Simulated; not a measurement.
# Residual resistivity of an alloy: Ru(0001) with 2 layers of random Ru-Ir, 2x2, part 2 of 2

Wanted: resistance against the alloy's length, first Ru(0001) with 2 layers of random Ru-Ir, 2x2.

unnamed code; plane-wave DFT, PBE, PAW files; ballistic transport by layer matching (Landauer), zero bias; PAW set soft_1.

So far. Step 2 (With 2 alloy layers): Over the solved energies the transmission per spin lies between 4.30 and 4.51, out of 5.44 channels of the lead on average (up to 5.88).

## (3) With 6 alloy layers

System of this step: Ru(0001) with 6 layers of random Ru-Ir, 2x2. The cell holds 64 atoms: 46 Ru and 18 Ir. Its edges and angles: a = 5.412 Å, b = 5.412 Å, c = 34.255 Å, α = 90.0°, β = 90.0°, γ = 120.0°. It derives from Ru. Regions: lead, 40 atoms (40 Ru); scattering region, 24 atoms (6 Ru and 18 Ir). The structure is stacked along c, and the current runs across the ab planes.

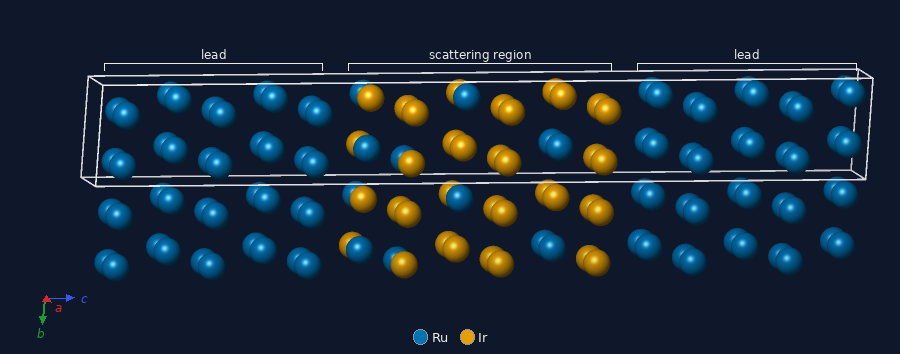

The cell of this step (ruthenium blue, iridium orange). 1×2×1 cells are drawn.

The input, input.yaml:

```yaml
crystal:
  lattice:
    - [5.4116, 0.0, 0.0]
    - [-2.7058, 4.6865830751, 0.0]
    - [0.0, 0.0, 34.2552]
  atoms:
    - { symbol: Ru, position: [0.1666666667, 0.3333333333, 0.03125] }
    - { symbol: Ru, position: [0.1666666667, 0.8333333333, 0.03125] }
    - { symbol: Ru, position: [0.6666666667, 0.3333333333, 0.03125] }
    - { symbol: Ru, position: [0.6666666667, 0.8333333333, 0.03125] }
    - { symbol: Ru, position: [0.3333333333, 0.1666666667, 0.09375] }
    - { symbol: Ru, position: [0.3333333333, 0.6666666667, 0.09375] }
    - { symbol: Ru, position: [0.8333333333, 0.1666666667, 0.09375] }
    - { symbol: Ru, position: [0.8333333333, 0.6666666667, 0.09375] }
    - { symbol: Ru, position: [0.1666666667, 0.3333333333, 0.15625] }
    - { symbol: Ru, position: [0.1666666667, 0.8333333333, 0.15625] }
    - { symbol: Ru, position: [0.6666666667, 0.3333333333, 0.15625] }
    - { symbol: Ru, position: [0.6666666667, 0.8333333333, 0.15625] }
    - { symbol: Ru, position: [0.3333333333, 0.1666666667, 0.21875] }
    - { symbol: Ru, position: [0.3333333333, 0.6666666667, 0.21875] }
    - { symbol: Ru, position: [0.8333333333, 0.1666666667, 0.21875] }
    - { symbol: Ru, position: [0.8333333333, 0.6666666667, 0.21875] }
    - { symbol: Ru, position: [0.1666666667, 0.3333333333, 0.28125] }
    - { symbol: Ru, position: [0.1666666667, 0.8333333333, 0.28125] }
    - { symbol: Ru, position: [0.6666666667, 0.3333333333, 0.28125] }
    - { symbol: Ru, position: [0.6666666667, 0.8333333333, 0.28125] }
    - { symbol: Ru, position: [0.3333333333, 0.1666666667, 0.34375] }
    - { symbol: Ir, position: [0.3333333333, 0.6666666667, 0.34375] }
    - { symbol: Ir, position: [0.8333333333, 0.1666666667, 0.34375] }
    - { symbol: Ru, position: [0.8333333333, 0.6666666667, 0.34375] }
    - { symbol: Ir, position: [0.1666666667, 0.3333333333, 0.40625] }
    - { symbol: Ru, position: [0.1666666667, 0.8333333333, 0.40625] }
    - { symbol: Ir, position: [0.6666666667, 0.3333333333, 0.40625] }
    - { symbol: Ir, position: [0.6666666667, 0.8333333333, 0.40625] }
    - { symbol: Ir, position: [0.3333333333, 0.1666666667, 0.46875] }
    - { symbol: Ir, position: [0.3333333333, 0.6666666667, 0.46875] }
    - { symbol: Ru, position: [0.8333333333, 0.1666666667, 0.46875] }
    - { symbol: Ir, position: [0.8333333333, 0.6666666667, 0.46875] }
    - { symbol: Ir, position: [0.1666666667, 0.3333333333, 0.53125] }
    - { symbol: Ir, position: [0.1666666667, 0.8333333333, 0.53125] }
    - { symbol: Ir, position: [0.6666666667, 0.3333333333, 0.53125] }
    - { symbol: Ir, position: [0.6666666667, 0.8333333333, 0.53125] }
    - { symbol: Ir, position: [0.3333333333, 0.1666666667, 0.59375] }
    - { symbol: Ru, position: [0.3333333333, 0.6666666667, 0.59375] }
    - { symbol: Ir, position: [0.8333333333, 0.1666666667, 0.59375] }
    - { symbol: Ru, position: [0.8333333333, 0.6666666667, 0.59375] }
    - { symbol: Ir, position: [0.1666666667, 0.3333333333, 0.65625] }
    - { symbol: Ir, position: [0.1666666667, 0.8333333333, 0.65625] }
    - { symbol: Ir, position: [0.6666666667, 0.3333333333, 0.65625] }
    - { symbol: Ir, position: [0.6666666667, 0.8333333333, 0.65625] }
    - { symbol: Ru, position: [0.3333333333, 0.1666666667, 0.71875] }
    - { symbol: Ru, position: [0.3333333333, 0.6666666667, 0.71875] }
    - { symbol: Ru, position: [0.8333333333, 0.1666666667, 0.71875] }
    - { symbol: Ru, position: [0.8333333333, 0.6666666667, 0.71875] }
    - { symbol: Ru, position: [0.1666666667, 0.3333333333, 0.78125] }
    - { symbol: Ru, position: [0.1666666667, 0.8333333333, 0.78125] }
    - { symbol: Ru, position: [0.6666666667, 0.3333333333, 0.78125] }
    - { symbol: Ru, position: [0.6666666667, 0.8333333333, 0.78125] }
    - { symbol: Ru, position: [0.3333333333, 0.1666666667, 0.84375] }
    - { symbol: Ru, position: [0.3333333333, 0.6666666667, 0.84375] }
    - { symbol: Ru, position: [0.8333333333, 0.1666666667, 0.84375] }
    - { symbol: Ru, position: [0.8333333333, 0.6666666667, 0.84375] }
    - { symbol: Ru, position: [0.1666666667, 0.3333333333, 0.90625] }
    - { symbol: Ru, position: [0.1666666667, 0.8333333333, 0.90625] }
    - { symbol: Ru, position: [0.6666666667, 0.3333333333, 0.90625] }
    - { symbol: Ru, position: [0.6666666667, 0.8333333333, 0.90625] }
    - { symbol: Ru, position: [0.3333333333, 0.1666666667, 0.96875] }
    - { symbol: Ru, position: [0.3333333333, 0.6666666667, 0.96875] }
    - { symbol: Ru, position: [0.8333333333, 0.1666666667, 0.96875] }
    - { symbol: Ru, position: [0.8333333333, 0.6666666667, 0.96875] }
kpoints:
  mp_grid: { grid: [5, 5, 1] }
hamiltonian:
  xc: pbe
  pseudopotentials: { kind: paw, paw: { folder: soft_1 } }
scf:
  occupations: { method: fermi_dirac, width: 0.1 }
output:
  transmission:
    leads: [[0, 8]]
    kmesh: [10, 10]
    e_range: [-0.05, 0.05]
    de: 0.05
  write_potential: true
  write_density: true
  volumetric_format: npy
```

Command:

```sh
dft run input.yaml --threads 4 --pin off --max-ram 15360MiB --backend cpu --events-out ev --progress --plain --runs-dir out
```

Numbers of over 12 decimals in the logs are rounded to 6 here.

What it wrote:

```text
[...]
Crystal: 64 atoms, lattice volume = 868.777 Å³
Basis set: ecut = 420 eV, 16909 PW (Γ)
Bands: 626, of which v1, the nominal top of the filled ones, is band 521 counted from 1 (520 counted from 0)
Symmetry: 1 space group operations
[...]
k-points: 13 of 25 (time reversal used)
[...]
SCF iter   1: F=—  HF=-485319.299535 eV  |F-HF|=—  |Δ(HF+E_count)|=         —  Δρ=1.21e-1  dr2=1.72e2  ethr=3.10e-3  ⟨swp⟩=5.1  Hψ=26754  notcnv=0  defer=86
[...]
SCF iter  11: F=-485284.568720 eV  HF=-485284.568720 eV  |F-HF|=1.60e-8  |Δ(HF+E_count)|=   1.51e-9  Δρ=3.08e-7  dr2=1.62e-8  ethr=9.60e-12  ⟨swp⟩=2.0  Hψ=14135  notcnv=0
SCF 1 converged in 11 iterations: F = -485284.568720 eV  dr2 = 1.62e-8
[...]
transmission: 329 of 3276 steps passed
transmission: 656 of 3276 steps passed
[...]
transmission: 3276 of 3276 steps passed
SCF converged after 11 iterations
Free energy (F): -485284.568720 eV
[...]
Internal energy: -485282.491641 eV  (E = F + TS)
E sigma→0 (E₀):  -485283.530180 eV
Entropy (-TS):   -2.077079 eV (-32.454 meV/atom)
Fermi energy:    24.496042 eV
[...]
--- Band table (eV; the first three rows and the last of 13) ---
  k-point 0: bands = [... 517 lower, 25.0644, 25.2234, 25.2309, 25.2408, 25.2625, 25.2689, 25.4017, 25.4088, ... 101 higher]
  k-point 1: bands = [... 517 lower, 24.7530, 24.7596, 24.7789, 24.8791, 24.9229, 24.9489, 24.9530, 24.9922, ... 101 higher]
  k-point 2: bands = [... 517 lower, 24.0803, 24.1597, 24.1638, 24.1954, 24.2754, 24.3035, 24.3543, 24.3628, ... 101 higher]
  k-point 12: bands = [... 517 lower, 24.4473, 24.4506, 24.4722, 24.4875, 24.5049, 24.5142, 24.5570, 24.5574, ... 101 higher]
--- Transmission ---
  basis      : 223 plane waves across, 63 finite elements along
  points     : 52, standing for a mesh of 10 x 10
[...]
channels       : 5.280000e0 a spin
[...]
junction   : crystal 0 to crystal 0, 0.70 to 30.67 Å
    transmission   : 3.401620e0 a spin
[...]
```

The job ended after 11 min (4 threads of Intel Xeon Platinum 8259CL at 2.50GHz (Skylake/Cascade Lake), shared host; peak memory 10 GiB).

Numbers from this step:

```
free energy                                   : -485284.5687 eV
energy at zero smearing                       : -485283.5302 eV
Fermi energy                                  : 24.50 eV
transmission per spin nearest the Fermi level : 3.402
step of the lead's potential                  : 12.2 meV
```

Per spin. The transmission, zone mean by energy, zero at the Fermi level:

| energy (eV) | transmission, zone mean |
| --- | --- |
| -0.0500 | 3.36 |
| 0.0000 | 3.40 |
| 0.0500 | 3.78 |

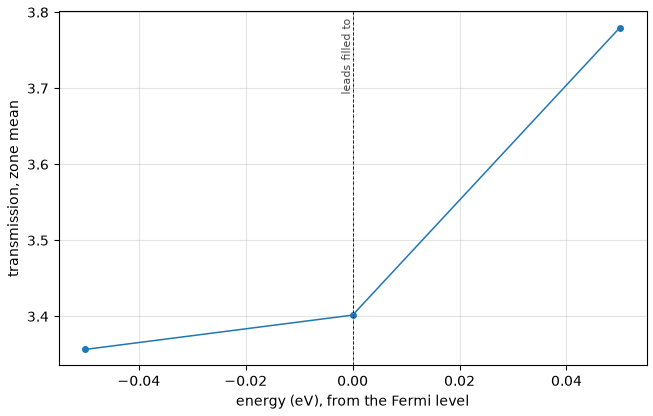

Transmission, zone mean against energy.

Over the solved energies the transmission per spin lies between 3.36 and 3.78, out of 5.48 channels of the lead on average (up to 6).

## (4) With 10 alloy layers

System of this step: Ru(0001) with 10 layers of random Ru-Ir, 2x2. The cell holds 80 atoms: 50 Ru and 30 Ir. Its edges and angles: a = 5.412 Å, b = 5.412 Å, c = 42.819 Å, α = 90.0°, β = 90.0°, γ = 120.0°. It derives from Ru. Regions: lead, 40 atoms (40 Ru); scattering region, 40 atoms (30 Ir and 10 Ru). The structure is stacked along c, and the current runs across the ab planes.

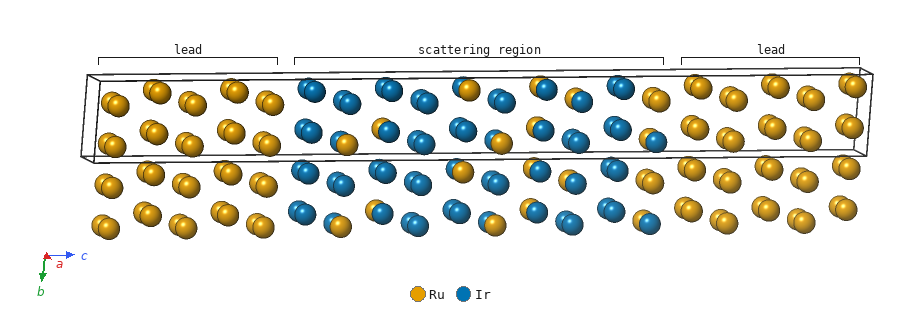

The cell of this step (ruthenium orange, iridium blue). 1×2×1 cells are drawn.

The input, input.yaml:

```yaml
crystal:
  lattice:
    - [5.4116, 0.0, 0.0]
    - [-2.7058, 4.6865830751, 0.0]
    - [0.0, 0.0, 42.819]
  atoms:
    - { symbol: Ru, position: [0.1666666667, 0.3333333333, 0.025] }
    - { symbol: Ru, position: [0.1666666667, 0.8333333333, 0.025] }
    - { symbol: Ru, position: [0.6666666667, 0.3333333333, 0.025] }
    - { symbol: Ru, position: [0.6666666667, 0.8333333333, 0.025] }
    - { symbol: Ru, position: [0.3333333333, 0.1666666667, 0.075] }
    - { symbol: Ru, position: [0.3333333333, 0.6666666667, 0.075] }
    - { symbol: Ru, position: [0.8333333333, 0.1666666667, 0.075] }
    - { symbol: Ru, position: [0.8333333333, 0.6666666667, 0.075] }
    - { symbol: Ru, position: [0.1666666667, 0.3333333333, 0.125] }
    - { symbol: Ru, position: [0.1666666667, 0.8333333333, 0.125] }
    - { symbol: Ru, position: [0.6666666667, 0.3333333333, 0.125] }
    - { symbol: Ru, position: [0.6666666667, 0.8333333333, 0.125] }
    - { symbol: Ru, position: [0.3333333333, 0.1666666667, 0.175] }
    - { symbol: Ru, position: [0.3333333333, 0.6666666667, 0.175] }
    - { symbol: Ru, position: [0.8333333333, 0.1666666667, 0.175] }
    - { symbol: Ru, position: [0.8333333333, 0.6666666667, 0.175] }
    - { symbol: Ru, position: [0.1666666667, 0.3333333333, 0.225] }
    - { symbol: Ru, position: [0.1666666667, 0.8333333333, 0.225] }
    - { symbol: Ru, position: [0.6666666667, 0.3333333333, 0.225] }
    - { symbol: Ru, position: [0.6666666667, 0.8333333333, 0.225] }
    - { symbol: Ir, position: [0.3333333333, 0.1666666667, 0.275] }
    - { symbol: Ir, position: [0.3333333333, 0.6666666667, 0.275] }
    - { symbol: Ir, position: [0.8333333333, 0.1666666667, 0.275] }
    - { symbol: Ir, position: [0.8333333333, 0.6666666667, 0.275] }
    - { symbol: Ir, position: [0.1666666667, 0.3333333333, 0.325] }
    - { symbol: Ir, position: [0.1666666667, 0.8333333333, 0.325] }
    - { symbol: Ir, position: [0.6666666667, 0.3333333333, 0.325] }
    - { symbol: Ru, position: [0.6666666667, 0.8333333333, 0.325] }
    - { symbol: Ir, position: [0.3333333333, 0.1666666667, 0.375] }
    - { symbol: Ru, position: [0.3333333333, 0.6666666667, 0.375] }
    - { symbol: Ir, position: [0.8333333333, 0.1666666667, 0.375] }
    - { symbol: Ir, position: [0.8333333333, 0.6666666667, 0.375] }
    - { symbol: Ir, position: [0.1666666667, 0.3333333333, 0.425] }
    - { symbol: Ir, position: [0.1666666667, 0.8333333333, 0.425] }
    - { symbol: Ir, position: [0.6666666667, 0.3333333333, 0.425] }
    - { symbol: Ir, position: [0.6666666667, 0.8333333333, 0.425] }
    - { symbol: Ir, position: [0.3333333333, 0.1666666667, 0.475] }
    - { symbol: Ir, position: [0.3333333333, 0.6666666667, 0.475] }
    - { symbol: Ru, position: [0.8333333333, 0.1666666667, 0.475] }
    - { symbol: Ir, position: [0.8333333333, 0.6666666667, 0.475] }
    - { symbol: Ir, position: [0.1666666667, 0.3333333333, 0.525] }
    - { symbol: Ir, position: [0.1666666667, 0.8333333333, 0.525] }
    - { symbol: Ir, position: [0.6666666667, 0.3333333333, 0.525] }
    - { symbol: Ru, position: [0.6666666667, 0.8333333333, 0.525] }
    - { symbol: Ru, position: [0.3333333333, 0.1666666667, 0.575] }
    - { symbol: Ru, position: [0.3333333333, 0.6666666667, 0.575] }
    - { symbol: Ir, position: [0.8333333333, 0.1666666667, 0.575] }
    - { symbol: Ir, position: [0.8333333333, 0.6666666667, 0.575] }
    - { symbol: Ru, position: [0.1666666667, 0.3333333333, 0.625] }
    - { symbol: Ir, position: [0.1666666667, 0.8333333333, 0.625] }
    - { symbol: Ir, position: [0.6666666667, 0.3333333333, 0.625] }
    - { symbol: Ir, position: [0.6666666667, 0.8333333333, 0.625] }
    - { symbol: Ir, position: [0.3333333333, 0.1666666667, 0.675] }
    - { symbol: Ir, position: [0.3333333333, 0.6666666667, 0.675] }
    - { symbol: Ir, position: [0.8333333333, 0.1666666667, 0.675] }
    - { symbol: Ir, position: [0.8333333333, 0.6666666667, 0.675] }
    - { symbol: Ru, position: [0.1666666667, 0.3333333333, 0.725] }
    - { symbol: Ru, position: [0.1666666667, 0.8333333333, 0.725] }
    - { symbol: Ru, position: [0.6666666667, 0.3333333333, 0.725] }
    - { symbol: Ir, position: [0.6666666667, 0.8333333333, 0.725] }
    - { symbol: Ru, position: [0.3333333333, 0.1666666667, 0.775] }
    - { symbol: Ru, position: [0.3333333333, 0.6666666667, 0.775] }
    - { symbol: Ru, position: [0.8333333333, 0.1666666667, 0.775] }
    - { symbol: Ru, position: [0.8333333333, 0.6666666667, 0.775] }
    - { symbol: Ru, position: [0.1666666667, 0.3333333333, 0.825] }
    - { symbol: Ru, position: [0.1666666667, 0.8333333333, 0.825] }
    - { symbol: Ru, position: [0.6666666667, 0.3333333333, 0.825] }
    - { symbol: Ru, position: [0.6666666667, 0.8333333333, 0.825] }
    - { symbol: Ru, position: [0.3333333333, 0.1666666667, 0.875] }
    - { symbol: Ru, position: [0.3333333333, 0.6666666667, 0.875] }
    - { symbol: Ru, position: [0.8333333333, 0.1666666667, 0.875] }
    - { symbol: Ru, position: [0.8333333333, 0.6666666667, 0.875] }
    - { symbol: Ru, position: [0.1666666667, 0.3333333333, 0.925] }
    - { symbol: Ru, position: [0.1666666667, 0.8333333333, 0.925] }
    - { symbol: Ru, position: [0.6666666667, 0.3333333333, 0.925] }
    - { symbol: Ru, position: [0.6666666667, 0.8333333333, 0.925] }
    - { symbol: Ru, position: [0.3333333333, 0.1666666667, 0.975] }
    - { symbol: Ru, position: [0.3333333333, 0.6666666667, 0.975] }
    - { symbol: Ru, position: [0.8333333333, 0.1666666667, 0.975] }
    - { symbol: Ru, position: [0.8333333333, 0.6666666667, 0.975] }
kpoints:
  mp_grid: { grid: [5, 5, 1] }
hamiltonian:
  xc: pbe
  pseudopotentials: { kind: paw, paw: { folder: soft_1 } }
scf:
  occupations: { method: fermi_dirac, width: 0.1 }
output:
  transmission:
    leads: [[0, 8]]
    kmesh: [10, 10]
    e_range: [-0.05, 0.05]
    de: 0.05
  write_potential: true
  write_density: true
  volumetric_format: npy
```

What it wrote:

```text
[...]
Crystal: 80 atoms, lattice volume = 1085.972 Å³
Basis set: ecut = 420 eV, 21185 PW (Γ)
Bands: 786, of which v1, the nominal top of the filled ones, is band 655 counted from 1 (654 counted from 0)
Symmetry: 1 space group operations
[...]
k-points: 13 of 25 (time reversal used)
[...]
SCF iter   1: F=—  HF=-652080.965151 eV  |F-HF|=—  |Δ(HF+E_count)|=         —  Δρ=1.17e-1  dr2=3.50e2  ethr=3.10e-3  ⟨swp⟩=5.0  Hψ=32872  notcnv=0  defer=151
[...]
SCF iter  11: F=-652040.715824 eV  HF=-652040.715824 eV  |F-HF|=1.73e-8  |Δ(HF+E_count)|=   1.86e-9  Δρ=2.92e-7  dr2=1.79e-8  ethr=7.63e-12  ⟨swp⟩=2.0  Hψ=17880  notcnv=0
SCF 1 converged in 11 iterations: F = -652040.715824 eV  dr2 = 1.79e-8
[...]
transmission: 412 of 4108 steps passed
transmission: 822 of 4108 steps passed
[...]
transmission: 4108 of 4108 steps passed
SCF converged after 11 iterations
Free energy (F): -652040.715824 eV
[...]
Internal energy: -652038.136159 eV  (E = F + TS)
E sigma→0 (E₀):  -652039.425991 eV
Entropy (-TS):   -2.579665 eV (-32.246 meV/atom)
Fermi energy:    24.868362 eV
[...]
--- Band table (eV; the first three rows and the last of 13) ---
  k-point 0: bands = [... 651 lower, 25.5328, 25.5398, 25.5681, 25.6185, 25.6214, 25.6340, 25.6378, 25.6445, ... 127 higher]
  k-point 1: bands = [... 651 lower, 25.2186, 25.2302, 25.2472, 25.2653, 25.2748, 25.2909, 25.3033, 25.3332, ... 127 higher]
  k-point 2: bands = [... 651 lower, 24.4440, 24.4599, 24.4732, 24.5175, 24.6017, 24.6643, 24.6669, 24.6834, ... 127 higher]
  k-point 12: bands = [... 651 lower, 24.8361, 24.8433, 24.8846, 24.8993, 24.9118, 24.9238, 24.9311, 24.9338, ... 127 higher]
--- Transmission ---
  basis      : 223 plane waves across, 79 finite elements along
  points     : 52, standing for a mesh of 10 x 10
[...]
channels       : 5.280000e0 a spin
[...]
junction   : crystal 0 to crystal 0, 0.70 to 39.24 Å
    transmission   : 3.274215e0 a spin
[...]
```

Elapsed: 18 min, on 4 threads; peak memory 8.7 GiB.

This step gave:

```
free energy                                   : -652040.7158 eV
energy at zero smearing                       : -652039.4260 eV
Fermi energy                                  : 24.87 eV
transmission per spin nearest the Fermi level : 3.274
step of the lead's potential                  : 15.2 meV
```

Per spin. Transmission, zone mean against energy, zero at the Fermi level:

| energy (eV) | transmission, zone mean |
| --- | --- |
| -0.0500 | 3.10 |
| 0.0000 | 3.27 |
| 0.0500 | 3.48 |

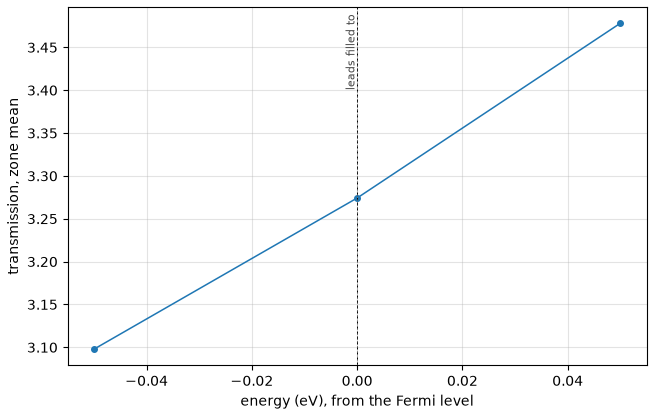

Transmission, zone mean, plotted against energy.

Over the solved energies the transmission per spin lies between 3.10 and 3.48, out of 5.48 channels of the lead on average (up to 6).

## (5) The fit

This step: plane-wave DFT, PBE, PAW files; ballistic transport by layer matching (Landauer), zero bias; residual resistivity from the slope of the area resistance, atoms on the host's lattice; PAW set soft_1.

Numbers from this step:

```yaml
resistivity: 14.97 µΩ cm
intercept: 0.1002 fΩ m²
scatter_about_the_fit: 0.02975 fΩ m²
```

Resistance, by row:

```csv
run,length (Å),T,channels N,RA (fΩ m²)
n2,4.282,4.394,5.44,0.1433
n6,12.85,3.513,5.48,0.3345
n10,21.41,3.283,5.48,0.3996
```

The area resistance by length of the alloy:

```
length of the alloy (Å)  area resistance (fΩ m²)
                   4.28                    0.143
                  12.85                    0.335
                  21.41                    0.400
```

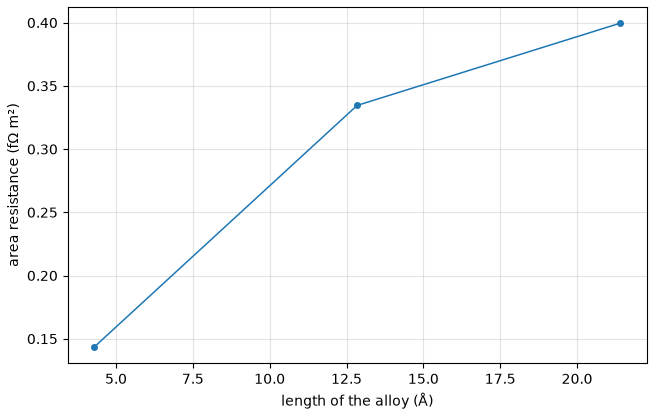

Area resistance, plotted against length of the alloy.

The area resistance goes from 0.14 to 0.40 fΩ m² between 4.3 and 21.4 Å, a slope of 15 µΩ cm.

By hand from the end points: (0.3996 − 0.1433) fΩ m² / (21.41 − 4.28) Å = 15 µΩ cm, since 1 fΩ m² per Å is 1000 µΩ cm.

## (6) Summary of results

* resistivity from the slope: 15.0 µΩ cm
* area resistance over 4.28 Å: 0.143 fΩ m²
* area resistance over 12.8 Å: 0.335 fΩ m²
* area resistance over 21.4 Å: 0.400 fΩ m²

What this shows: The slope gives 15 µΩ cm. The points scatter by 0.030 fΩ m² about the line, with one random draw a length in a 2x2 cell, so the slope is a rough value. Read with a model of isotropic scattering on a spherical Fermi surface and the lead's 1.7×10¹⁵ S/m², this slope means a mean free path near 32 Å (a rough figure, since the alloy's own channel count differs); over these lengths the model's slope is 1.07 times its bulk resistivity, which would be 14 µΩ cm. The atoms sit on the host's lattice, so scattering by size misfit is left out. With 75 % of Ir, whose own structure is another, this is a hypothetical phase. Spin-orbit coupling is left out, which matters for Ir.

[Logs are printed without paths, hosts, clocks, repeated set-up lines and the standing remarks that a program may print on its own settings, such as how far it seeks lower states.]

[Hosts, paths, dates, database ids (printed as entryN), source tags and the programs' standing remarks are cut or masked in the printed files.]
